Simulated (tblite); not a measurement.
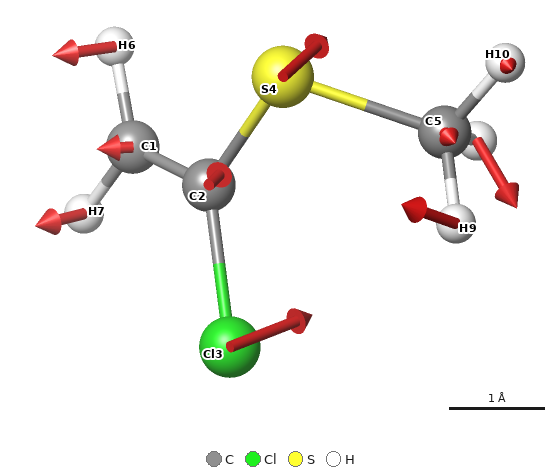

A relaxation of C₃H₅ClS. The starting structure is drawn; red arrows show the displacements, 2 times their true length. The two geometries are superimposed by the best rigid fit.

Style: ball-and-stick. Shown at a tilt.

The calculation used GFN2-xTB geometry optimisation, gas phase (tblite). 

What did the optimiser do to the structure, and how much energy did it gain?

The largest move after the best rigid fit is that of the Cl atom, 0.61 Å. By element the largest moves are Cl 0.61 Å, S 0.54 Å, H 0.48 Å, C 0.28 Å. Among the contacts that change: C–S 1.734 → 1.766 Å, C–S 1.801 → 1.815 Å, C–Cl 1.742 → 1.730 Å, C–H 1.086 → 1.074 Å. Among the angles between lasting bonds that change: S–C–H 108.8° → 105.7°, H–C–H 107.6° → 110.3°, H–C–H 115.8° → 118.1°. Among other motions, groups turn about C–S by about 40°. Over 74 geometry steps the energy falls by 1.73 kcal/mol.
